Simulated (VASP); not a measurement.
# Bands of H-terminated Si(111) along high-symmetry lines

H-terminated Si(111) as a slab 32 Å thick, a = 3.867 Å in the plane. These bands were computed with PBE in VASP (a plane-wave cutoff of 320 eV and 9 × 9 × 1 k-points). Dots are the computed points. Zero is the top of the valence band.

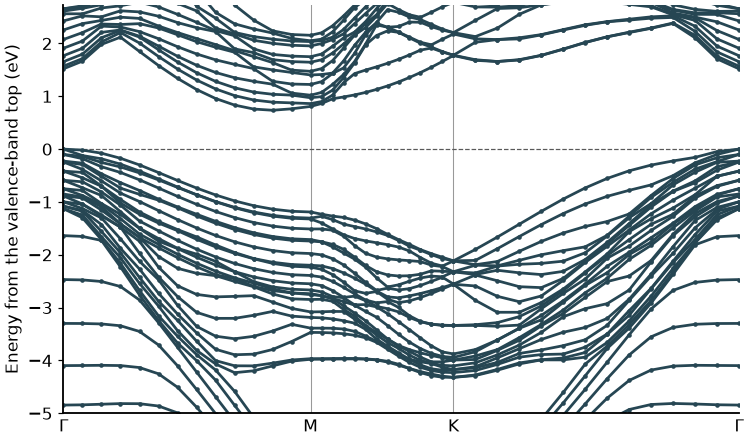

On the lines shown, the highest filled state is at Γ, the lowest empty one between M and Γ (about 15 % of the way from M). That makes an indirect gap of 0.74 eV. Vertical transitions start at 1.52 eV, at Γ. A slab this thin needn't have the gap of the bulk.

| point | highest filled (eV) | lowest empty (eV) | difference (eV) |
| --- | --- | --- | --- |
| Γ | 0.00 | 1.52 | 1.52 |
| M | −1.19 | 0.81 | 2.00 |
| K | −2.11 | 1.77 | 3.89 |

Cost of the run (VASP, SCF and bands, PBE, Si10H, 22 atoms, k-mesh 9×9×1, cutoff 320 eV): 96 s of wall time on 4 MPI ranks of Intel Xeon 6975P-C (Granite Rapids), shared host.
